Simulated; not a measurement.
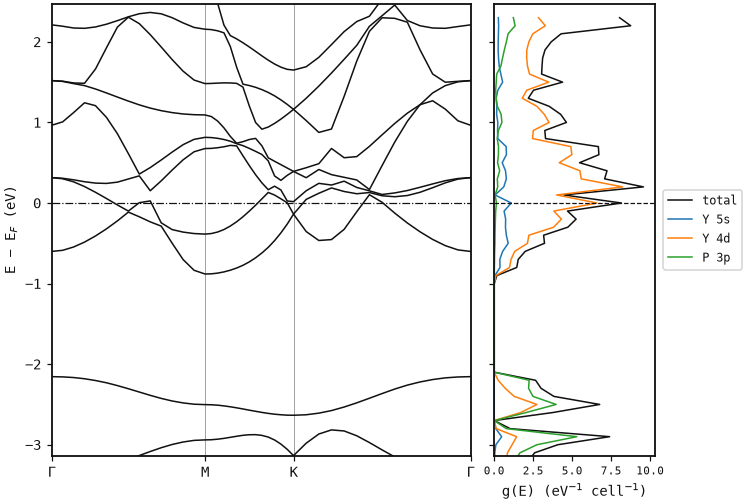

Band structure and density of states. Energies are counted from the Fermi level. The partial curves are projected on Löwdin-orthogonalised atomic shells.

The material is Y₂P (sheet), 3 atoms in the cell.

Computed with an electronic-structure code: DFT PBE, scalar-relativistic, plane waves, PAW, no spin polarisation, 12×12×1 k mesh, Gaussian smearing of 0.1 eV.

Does this material conduct, going by its bands?

Answer. A metal: bands cross the Fermi level along this path.

Where is the tallest peak in the window, and which states make it?

Answer. The tallest peak in the window is at 0.2 eV; by projected weight it is Y 4d (85 %).

On which lines of the path do bands cross the Fermi level?

Answer. Bands cross the Fermi level on every line of the path.

The structure is an invented one, so it need not be a known or stable phase. The run has no spin polarisation, and a density of states this high at the Fermi level may favour a magnetic state.

Timing: the PBE single point behind this (3 atoms in its input) took 86 s (wall time) on one thread of Arm Neoverse V1, with a peak memory of 0.69 GiB. The host was shared with other jobs. The program was a development build.
